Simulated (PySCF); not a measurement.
C3H20S13Zr3: excited-state calculation

C3H20S13Zr3, computed with TDDFT B3LYP/def2-SVP, vertical, gas phase, core orbitals frozen in the response, virtual orbitals cut by energy (PySCF 2.14.0).

The geometry comes from this level: GFN1-xTB.

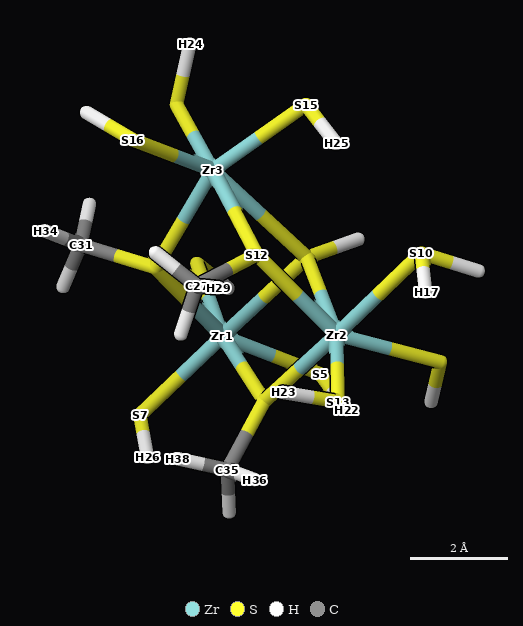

**Figure 1.** The structure as given in the input (stick view, seen at a tilt; atoms are numbered from 1 in the order of the input). Sticks mark near contacts. Bond lengths as drawn: C–H 1.09 Å, C–S 1.82 to 1.83 Å, H–S 1.32 to 1.33 Å and S–Zr 2.39 to 2.89 Å.

Key numbers:

| quantity | value |
| --- | --- |
| outcome | converged |
| total energy | −5443.139254 hartree |
| HOMO | −6.26 eV |
| LUMO | −3.00 eV |
| dipole moment | 6.86 D |
| mean polarisability | 407.09 a.u. |
| lowest singlet excitation | 2.68 eV |
| hardware | 2 CPU threads, shared host |
| wall time | 8 min (CPU time 16 min) |
| peak memory | 1.6 GiB |

Remarks:

Spin–orbit coupling is left out, which matters for the heavy atoms.

Input file:
```
{"job": {"kind": "uv", "basis": "def2-SVP", "grid": 1, "kgrid": 0, "vcut": 1.5, "nstates": 6, "ntriplets": 2, "tda": false, "delta": [], "pop": true, "xc": "B3LYP"}, "charge": 0, "multiplicity": 1}
Zr    -2.387259    -1.126426    -0.465000
Zr     1.846372    -1.242990    -0.701639
Zr    -0.124507     2.609518    -0.561455
S     -4.185223     0.043375    -1.518283
S     -2.295662    -2.822740    -2.184097
S     -1.659706     1.018178     0.742242
S     -3.647570    -2.045455     1.361338
S     -0.164503     0.005257    -1.820628
S     -0.104581    -2.206666     0.426094
S      3.922952    -0.098159    -2.166901
S      2.121187    -2.754617    -2.546787
S      1.842650     1.070439     0.288613
S      3.558422    -2.081583     0.773174
S     -2.067782     3.726004    -1.397261
S      1.316894     3.216837    -2.399951
S      0.451317     4.148321     1.191014
H      4.868642    -0.631873    -1.410887
H      4.089162    -0.974370    -3.142871
H      1.129343    -3.634768    -2.513312
H     -0.665804     4.852244     1.344629
H     -4.773680    -0.879681    -2.270878
H     -1.190108    -3.481613    -1.837057
H      3.539334    -1.339632     1.870965
H     -1.611274     4.822948    -1.991568
H      2.370877     2.441627    -2.141923
H     -2.716142    -2.678880     2.069670
C      2.234155     1.208523     2.066226
H      1.816700     2.144431     2.439756
H      3.315468     1.217901     2.198410
H      1.803851     0.374753     2.621469
C     -3.175248     1.842378     1.344617
H     -3.853370     1.085903     1.742994
H     -3.666468     2.382077     0.534341
H     -2.903143     2.540821     2.134869
C      0.249518    -3.009297     2.025395
H      1.320649    -3.210467     2.098835
H     -0.302894    -3.946014     2.076560
H     -0.056703    -2.359488     2.844224
H     -0.251218    -0.206565    -3.127372
```

The first line tells a small driver script what to run in PySCF; the rest is the geometry in Å.

Command:
```bash
OMP_NUM_THREADS=2 python <driver script> task.json out
```

The program's output:
```
start: PBE on a coarse grid of 159069 points
cycle   1  E = -5417.2980965895  dE =  6.387e+00  |g| = 8.897e+00  |ddm| = 1.121e+01
cycle   2  E = -5200.2767916300  dE =  2.170e+02  |g| = 1.500e+01  |ddm| = 1.721e+02
cycle   3  E = -5375.1462544956  dE = -1.749e+02  |g| = 1.333e+01  |ddm| = 1.711e+02
cycle   4  E = -5405.9806075652  dE = -3.083e+01  |g| = 9.372e+00  |ddm| = 1.739e+01
cycle   5  E = -5343.1183513812  dE =  6.286e+01  |g| = 1.306e+01  |ddm| = 2.013e+01
cycle   6  E = -5431.9731164634  dE = -8.885e+01  |g| = 4.213e+00  |ddm| = 1.893e+01
cycle   7  E = -5364.8382633816  dE =  6.713e+01  |g| = 1.412e+01  |ddm| = 2.881e+01
cycle   8  E = -5430.8072532968  dE = -6.597e+01  |g| = 5.217e+00  |ddm| = 2.679e+01
cycle   9  E = -5414.2691169478  dE =  1.654e+01  |g| = 7.370e+00  |ddm| = 9.832e+00
cycle  10  E = -5439.6187344148  dE = -2.535e+01  |g| = 1.548e+00  |ddm| = 8.467e+00
cycle  11  E = -5439.2009977293  dE =  4.177e-01  |g| = 2.150e+00  |ddm| = 4.512e+00
cycle  12  E = -5440.3134688524  dE = -1.112e+00  |g| = 8.281e-01  |ddm| = 3.070e+00
cycle  13  E = -5440.4582852505  dE = -1.448e-01  |g| = 4.543e-01  |ddm| = 1.501e+00
cycle  14  E = -5440.5136000354  dE = -5.531e-02  |g| = 2.278e-01  |ddm| = 8.590e-01
cycle  15  E = -5440.5244984407  dE = -1.090e-02  |g| = 1.346e-01  |ddm| = 5.001e-01
cycle  16  E = -5440.5291747654  dE = -4.676e-03  |g| = 6.352e-02  |ddm| = 2.588e-01
cycle  17  E = -5440.5304117956  dE = -1.237e-03  |g| = 1.841e-02  |ddm| = 1.044e-01
cycle  18  E = -5440.5305126397  dE = -1.008e-04  |g| = 6.988e-03  |ddm| = 3.370e-02
final grid: 159069 points
cycle  19  E = -5443.1213871830  dE =  5.740e-03  |g| = 2.366e-01  |ddm| = 5.599e-01
cycle  20  E = -5442.9686425853  dE =  1.527e-01  |g| = 7.569e-01  |ddm| = 1.212e+00
cycle  21  E = -5443.1386343129  dE = -1.700e-01  |g| = 4.590e-02  |ddm| = 9.065e-01
cycle  22  E = -5443.1391938190  dE = -5.595e-04  |g| = 1.399e-02  |ddm| = 8.317e-02
cycle  23  E = -5443.1392410801  dE = -4.726e-05  |g| = 6.375e-03  |ddm| = 2.268e-02
cycle  24  E = -5443.1392533607  dE = -1.228e-05  |g| = 2.449e-03  |ddm| = 1.118e-02
cycle  25  E = -5443.1392528257  dE =  5.350e-07  |g| = 5.461e-04  |ddm| = 3.714e-03
cycle  26  E = -5443.1392516668  dE =  1.159e-06  |g| = 1.783e-04  |ddm| = 8.108e-04
cycle  27  E = -5443.1392535472  dE = -1.880e-06  |g| = 6.731e-05  |ddm| = 2.674e-04
converged SCF energy = -5443.1392535472

Static polarisability (au): isotropic 407.091, principal 362.251 413.585 445.437

Singlet excitations
state   eV       nm        f      main configurations
  1   2.6780    463.0   0.00418   H->L 0.97
  2   2.6946    460.1   0.00002   H->L+2 0.37, H->L+1 0.32, H-1->L+2 0.09
  3   2.7588    449.4   0.00012   H->L+1 0.36, H->L+3 0.32, H->L+2 0.14
  4   2.9166    425.1   0.00166   H->L+3 0.28, H->L+1 0.27, H->L+2 0.18
  5   2.9448    421.0   0.00040   H-1->L 0.83, H-2->L 0.09
  6   3.0427    407.5   0.00084   H-2->L 0.77

Triplet excitations (Tamm-Dancoff, eV): 2.6305 2.6521
```

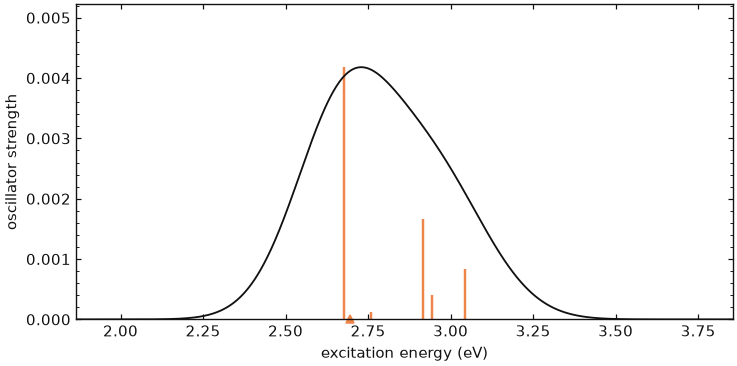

**Figure 2.** Computed excitations as sticks (degenerate states added up, dark ones marked on the axis), with a Gaussian envelope of 0.35 eV full width at half maximum, scaled to the tallest. Of the 6 states the lowest lies at 2.68 eV (f = 0.004); the strongest line is at 2.68 eV, or 463 nm (f = 0.004).

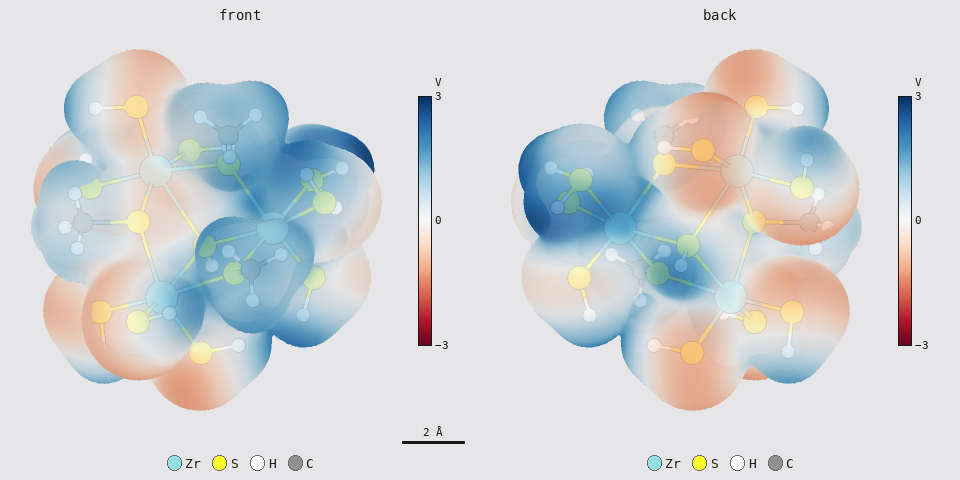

**Figure 3.** The molecular electrostatic potential painted on the density surface at 0.004 e/bohr³, seen at a tilt and from behind; red is negative and blue positive. Its dipole moment is 6.86 D.

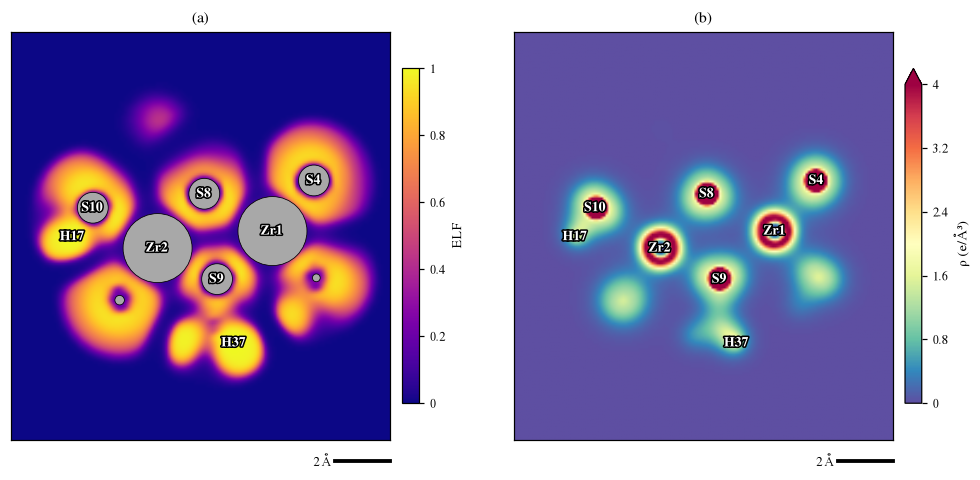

**Figure 4.** (a) ELF; (b) electron density on the plane of atoms S4, Zr1 and S8. Grey discs, where drawn, cover atomic cores. The section cuts through Zr, S and H sites. Zr–S (2.39 Å): ρ is about 0.6 e/Å³ halfway; the ELF peaks at about 0.90 in the valence shell of S, 0.9 Å from its nucleus, and is about 0.45 at the midpoint. Zr–S (2.45 Å): ρ is about 0.52 e/Å³ halfway; the ELF peaks at about 0.90 in the valence shell of S, 0.9 Å from its nucleus, and is about 0.40 at the midpoint.

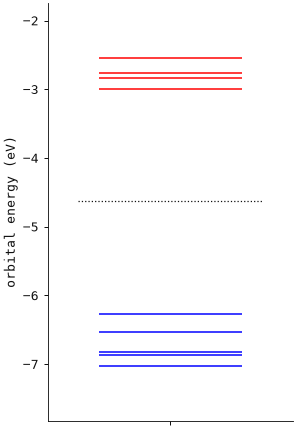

**Figure 5.** Orbital energies near the frontier; the dotted line parts filled from empty levels, and levels within 0.02 eV of each other stand side by side. Highest filled −6.26 eV, lowest empty −3.00 eV, 3.26 eV apart.

Hardware: 2 threads of Arm Neoverse N1. The machine was shared with other jobs.
